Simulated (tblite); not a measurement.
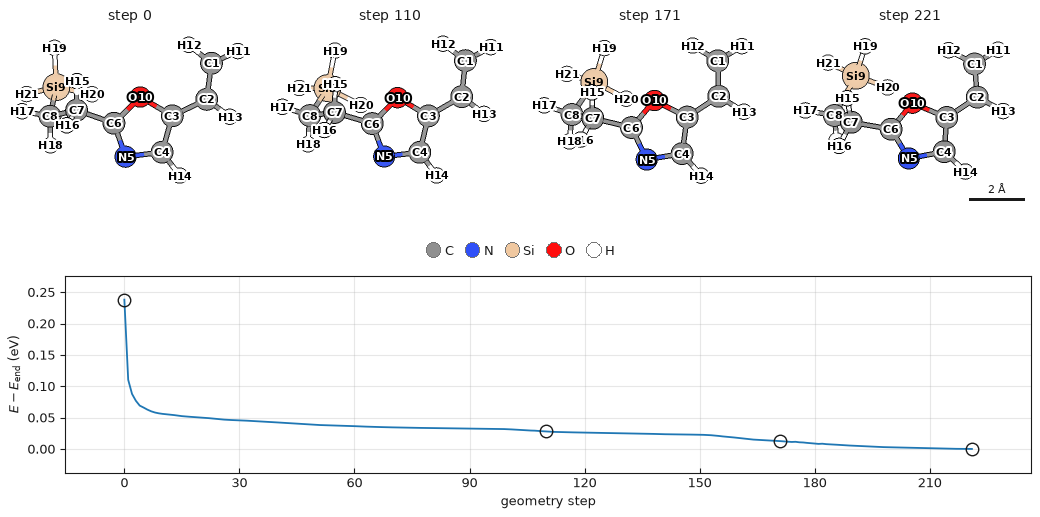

Frames of a relaxation of C7H11NOSi, marked on the history of the run. The picture is a ball-and-stick view, seen at a tilt.

Method: GFN2-xTB geometry optimisation, gas phase in tblite. 

**Describe the path.**

H21 moves most after the best rigid fit: 1.44 Å. Largest moves by element: H 1.44 Å, C 1.03 Å, Si 0.89 Å, N 0.74 Å, O 0.42 Å. Among the contacts that change: C8–Si9 1.863 → 1.909 Å, C3–O10 1.395 → 1.363 Å, Si9–H19 1.494 → 1.463 Å, C2–C3 1.413 → 1.438 Å. Bond angles that change, for instance: C3–C2–H13 118.5° → 114.4°, C2–C3–O10 125.0° → 121.3°, C8–Si9–H21 110.2° → 106.5°. Among other motions, torsion angles change about C6–C7 by about 50°, C8–Si9 by about 20°. Over 221 geometry steps the energy falls by 0.238 eV. The run took 1.7 s on 1 thread of Arm Neoverse V2, on a shared host. From step 0 to 110: H19 moves most (0.76 Å), energy −0.210 eV. From step 110 to 171: H12 moves most (0.79 Å), energy −0.015 eV. From step 171 to 221: H14 moves most (0.61 Å), energy −0.012 eV.
